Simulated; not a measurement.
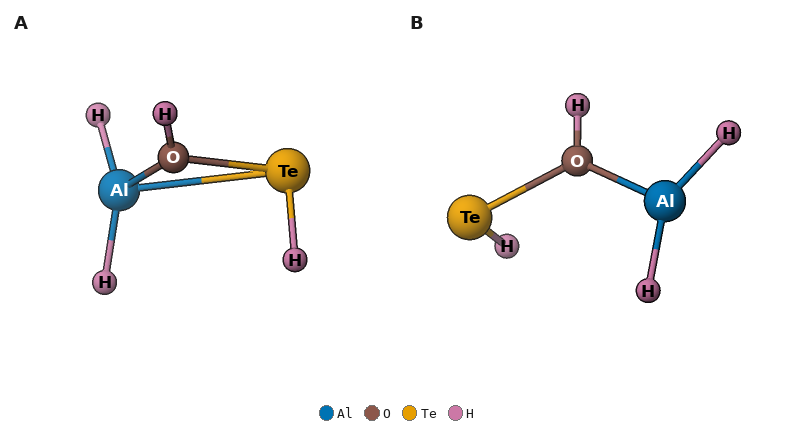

2 stationary structures of one formula. The species has charge +1 and is a spin singlet. Geometries: PBE0-D4/def2-TZVP. Electronic energies: RHF-CCSD(T) (frozen core)/def2-TZVPP, without zero-point energy. No frequency run is at hand to confirm each as a minimum. Each is one conformer, not always the lowest.

**Rank them by energy, lowest first.**

B is lowest (C1); A lies 16.8 kJ/mol above it (C1).

Give E(B) − E(A) in kJ/mol at these levels too: PBE-D4/def2-TZVPP; r2SCAN-D4/def2-TZVPP; RHF-CCSD(T) (frozen core)/def2-TZVPP; PBE0-D4/def2-TZVP; ωB97M-V/def2-TZVPP; B3LYP-D4/def2-TZVPP; PBE0-D4/def2-TZVPP.

```
                               level  E(B) − E(A) (kJ/mol)
                   PBE-D4/def2-TZVPP                  −4.8
                r2SCAN-D4/def2-TZVPP                  −6.6
RHF-CCSD(T) (frozen core)/def2-TZVPP                 −16.8
                   PBE0-D4/def2-TZVP                  −9.2
                  ωB97M-V/def2-TZVPP                 −15.6
                 B3LYP-D4/def2-TZVPP                 −16.3
                  PBE0-D4/def2-TZVPP                  −9.0
```

Cost: 14 timed runs behind this (inputs of 7 atoms) took 0.8 to 19 s of wall time each (median 1.3 s), on 2 threads of AMD EPYC 9R45. For example: PBE-D4/def2-TZVPP (2 runs), 0.8 s each; CCSD(T)/def2-TZVPP (2 runs), 19 s each. Each time covers all that its run computed. The hosts were shared, so the times are rough. The program was a development build.
